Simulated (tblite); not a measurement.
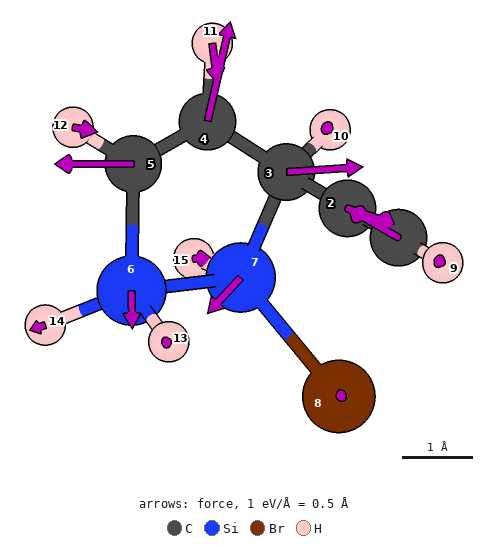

Starting geometry of C5H7BrSi2 with the computed forces as purple arrows. The picture is a ball-and-stick view, seen at a tilt.

Computed with GFN2-xTB geometry optimisation, gas phase (tblite 0.8.0). 

Question: What follows when this structure is relaxed?

Answer: It isn't relaxed: the largest force vector, on a C atom, is 2.99 eV/Å. The final displacements have little in common with the starting forces (cosine between the two patterns 0.06). After 116 geometry steps the energy has fallen by 0.569 eV. The atom that moves furthest after the best rigid fit is an H atom (1.29 Å). By element the largest moves are H 1.29 Å, C 0.76 Å, Br 0.71 Å, Si 0.56 Å. Near-neighbour distances that change, for instance: C–Si 1.870 → 1.937 Å, C–H 1.133 → 1.085 Å, C–Si 1.837 → 1.883 Å, C–C 1.461 → 1.505 Å. Among the angles between lasting bonds that change: Si–Si–H 108.7° → 125.5°, Br–Si–H 116.1° → 101.4°, C–C–Si 104.7° → 112.6°. Among other motions, torsion angles change about C–C by about 30°, Si–Si by about 25°, C–Si by about 20°.

Timing: the GFN2-xTB geometry optimisation behind this (15 atoms in its input) took 3.1 s (wall time) on one thread of Intel Xeon at 2.7 GHz, with a peak memory of 0.18 GiB. The host was shared, so the time is rough.
